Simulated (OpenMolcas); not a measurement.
**CO2 (carbon dioxide): a chain of runs**

Wanted: the energy (HF/STO-3G), then a single-point energy (FCI/STO-3G), then the excited states of CO2 (carbon dioxide). 

Program for the calculation: OpenMolcas 26.06.

1 further run of the same task is left out (for a known fault of the program).

## Step 1: The structure to begin with

CO2 has 3 atoms, charge 0, and is taken as a singlet. As SMILES, `O=C=O`. The shape is that of a PBE0-D4/def2-TZVP optimisation.

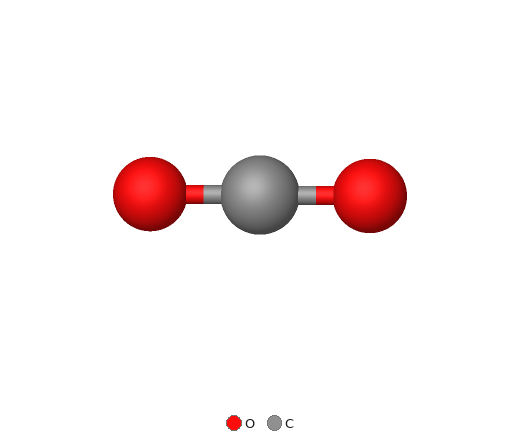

The structure, seen from a chosen angle (oxygen red, carbon grey).

## Step 2: A single-point energy at HF/STO-3G (run 1)

Contents of struct.xyz:

```xyz
3

O      0.371620    -1.091900     0.088230
C      0.000120     0.000050     0.000070
O     -0.371750     1.091850    -0.088290
```

Contents of step1.input:

```
* CO2 Hartree-Fock

&gateway
 baslib=$CurrDir
 coord=struct.xyz
 basis=STO-3G
 group=NoSym

&seward

&scf
 prorbitals=1 1
```

The basis set STO-3G is read from a file made from the Basis Set Exchange's data (not shown).

The run is started by

```sh
$ export MOLCAS_MEM=1860
$ pymolcas step1.input > step1.log
```

Log:

```text
--- Start Module: gateway ---
[...]
--- Stop Module: gateway /rc=_RC_ALL_IS_WELL_ ---
--- Start Module: seward ---
[...]
      Basis functions           15
--- Stop Module: seward /rc=_RC_ALL_IS_WELL_ ---
--- Start Module: scf ---
[...]
       Convergence after   9 Iterations
[...]
::    Total SCF energy                               -185.0637601651
[...]
      Total spin, S                                     0.0000000000
[...]
      Total electronic charge=   22.000000
      Total            charge=   -0.000000
[...]
      Dipole Moment (debye):
      Origin of the operator (angstrom)=   -0.0000   -0.0000   -0.0000
                   X=  5.1130E-04               Y=  2.2896E-04               Z=  2.7834E-04           Total=  6.2556E-04
      Quadrupole Moment (debye*angstrom):
[...]
--- Stop Module: scf /rc=_RC_ALL_IS_WELL_ ---
[...]
```

Run time: 1.6 s. Hardware: 1 thread of Arm Neoverse V1, shared host; peak memory 0.37 GiB.

## Step 3: The energy at FCI/STO-3G (run 2)

struct.xyz is that of step 2.

Contents of step2.input:

```
* CO2 full CI
&GATEWAY
BasLib=$CurrDir
Coord=struct.xyz
Basis=STO-3G
Group=NoSym
&SEWARD
&RASSCF
FileOrb=$CurrDir/step1.ScfOrb
Spin=1
Nactel=16 0 0
Inactive=3
Ras2=12
CIRoot=3 3 1
OrbListing=Nothing
OrbAppear=Compact
CIOnly
```

The basis set STO-3G is read from a file made from the Basis Set Exchange's data (not shown).

The run is started by

```sh
$ export MOLCAS_MEM=1860
$ pymolcas step2.input > step2.log
```

Log:

```text
--- Start Module: gateway ---
[...]
--- Stop Module: gateway /rc=_RC_ALL_IS_WELL_ ---
--- Start Module: seward ---
[...]
      Basis functions           15
--- Stop Module: seward /rc=_RC_ALL_IS_WELL_ ---
--- Start Module: rasscf ---
[...]
      Number of active orbitals                 12
[...]
      Spin quantum number                      0.0
[...]
      Active orbitals                           12
[...]
      Number of CSFs                         70785
[...]
      Number of root(s) required                 3
[...]
      printout of CI-coefficients larger than  0.05 for root  1
      energy=    -185.273568
      conf/sym  111111111111     Coeff  Weight
             1  222222220000  -0.93670 0.87741
             4  222222202000   0.10691 0.01143
            10  222222udud00  -0.10119 0.01024
            12  222222uudd00  -0.12711 0.01616
            17  222222020200   0.10691 0.01143
           129  22222u2ud0d0   0.06590 0.00434
[...]
      Natural orbitals and occupation numbers for root  1
      sym 1:   1.997662   1.998050   1.980161   1.971103   1.971103   1.972125   1.932564   1.932564   0.096854   0.096854
               0.038841   0.012118
      Natural orbitals and occupation numbers for root  2
      sym 1:   1.998378   1.998604   1.976852   1.938923   1.938925   1.977607   1.497583   1.497605   0.562597   0.562576
               0.039730   0.010620
      Natural orbitals and occupation numbers for root  3
      sym 1:   1.996532   1.996505   1.976963   1.935743   1.935740   1.978064   1.499043   1.499021   0.567048   0.567069
               0.037637   0.010635
[...]
::    RASSCF root number  1 Total energy:   -185.27356754
::    RASSCF root number  2 Total energy:   -184.96910582
::    RASSCF root number  3 Total energy:   -184.96585149
[...]
      Total electronic charge=   22.000000
      Total            charge=   -0.000000
[...]
      Dipole Moment (debye):
      Origin of the operator (angstrom)=   -0.0000   -0.0000   -0.0000
                   X= -3.4390E-04               Y= -1.4936E-04               Z= -1.8680E-04           Total=  4.1889E-04
      Quadrupole Moment (debye*angstrom):
[...]
--- Stop Module: rasscf /rc=_RC_ALL_IS_WELL_ ---
[...]
```

Run time: 31 s. Hardware: 1 thread of Arm Neoverse V1, shared host; peak memory 0.37 GiB.

The roots found:

```tsv
excited state	energy (eV)
1	8.285
2	8.373
```

## Step 4: The excited states at FCI/STO-3G (run 3)

struct.xyz is that of step 3.

Contents of step3.input:

```
* CO2 full CI
&GATEWAY
BasLib=$CurrDir
Coord=struct.xyz
Basis=STO-3G
Group=NoSym
&SEWARD
&RASSCF
FileOrb=$CurrDir/step1.ScfOrb
Spin=1
Nactel=16 0 0
Inactive=3
Ras2=12
CIRoot=4 4 1
OrbListing=Nothing
OrbAppear=Compact
CIOnly
&RASSI
NrOfJobIphs=1 all
```

The basis set STO-3G is read from a file made from the Basis Set Exchange's data (not shown).

The run is started by

```sh
$ export MOLCAS_MEM=1860
$ pymolcas step3.input > step3.log
```

Log:

```text
--- Start Module: gateway ---
[...]
--- Stop Module: gateway /rc=_RC_ALL_IS_WELL_ ---
[...]
      Basis functions           15
[...]
--- Start Module: rasscf ---
[...]
      Number of active orbitals                 12
[...]
      Spin quantum number                      0.0
[...]
      Active orbitals                           12
[...]
      Number of CSFs                         70785
[...]
      Number of root(s) required                 4
[...]
      printout of CI-coefficients larger than  0.05 for root  1
      energy=    -185.273568
      conf/sym  111111111111     Coeff  Weight
             1  222222220000   0.93670 0.87741
             4  222222202000  -0.10691 0.01143
            10  222222udud00   0.10119 0.01024
            12  222222uudd00   0.12711 0.01616
            17  222222020200  -0.10691 0.01143
           129  22222u2ud0d0  -0.06590 0.00434
[...]
      Natural orbitals and occupation numbers for root  1
      sym 1:   1.997662   1.998050   1.980161   1.971103   1.971103   1.972125   1.932564   1.932564   0.096854   0.096854
               0.038841   0.012118
      Natural orbitals and occupation numbers for root  2
      sym 1:   1.998378   1.998604   1.976852   1.938923   1.938925   1.977607   1.497583   1.497605   0.562597   0.562576
               0.039730   0.010620
      Natural orbitals and occupation numbers for root  3
      sym 1:   1.996532   1.996505   1.976963   1.935743   1.935740   1.978064   1.499043   1.499021   0.567048   0.567069
               0.037637   0.010635
      Natural orbitals and occupation numbers for root  4
      sym 1:   1.996532   1.996505   1.976963   1.935742   1.935742   1.978064   1.499033   1.499032   0.567059   0.567058
               0.037637   0.010635
[...]
::    RASSCF root number  1 Total energy:   -185.27356754
::    RASSCF root number  2 Total energy:   -184.96910582
[...]
      Total electronic charge=   22.000000
      Total            charge=   -0.000000
[...]
::    RASSI State    1     Total energy:    -185.27356754090263
::    RASSI State    2     Total energy:    -184.96910581560823
::    RASSI State    3     Total energy:    -184.96585149491949
::    RASSI State    4     Total energy:    -184.96585149491949
[...]
  SPIN-FREE ENERGIES:
  (Shifted by EMIN (a.u.) =       -185.2735675409)
 SF State       Relative EMIN(au)   Rel lowest level(eV)    D:o, cm**(-1)
     1             0.0000000000        0.0000000000              0.0000
     2             0.3044617253        8.2848256041          66821.6249
     3             0.3077160460        8.3733801813          67535.8658
     4             0.3077160460        8.3733801813          67535.8658
[...]
```

Run time: 5.8 min. Hardware: 1 thread of Arm Neoverse V1, shared host; peak memory 0.37 GiB.

The roots found:

```tsv
excited state	energy (eV)	strength
1	8.285	0.0000
2	8.373	0.0000
3	8.373	0.0000
```

## Step 5: Outcome

| quantity | value |
| --- | --- |
| run 1, HF/STO-3G: total energy | -185.06376 Eh |
| run 1, HF/STO-3G: dipole moment | 0.00 D |
| run 1, HF/STO-3G: HOMO energy | -10.74 eV |
| run 1, HF/STO-3G: LUMO energy | 9.04 eV |
| run 1, HF/STO-3G: HOMO–LUMO gap | 19.78 eV |
| run 2, FCI/STO-3G: total energy | -185.27357 Eh |
| run 2, FCI/STO-3G: dipole moment (CI density) | 0.00 D |
| run 2, FCI/STO-3G: lowest excitation energy within this active space | 8.28 eV |

Excitation energies in a minimal basis are rough. Mulliken charges (run 3, FCI/STO-3G) run from -0.15 on O1 to +0.31 on C2; they depend strongly on the basis.
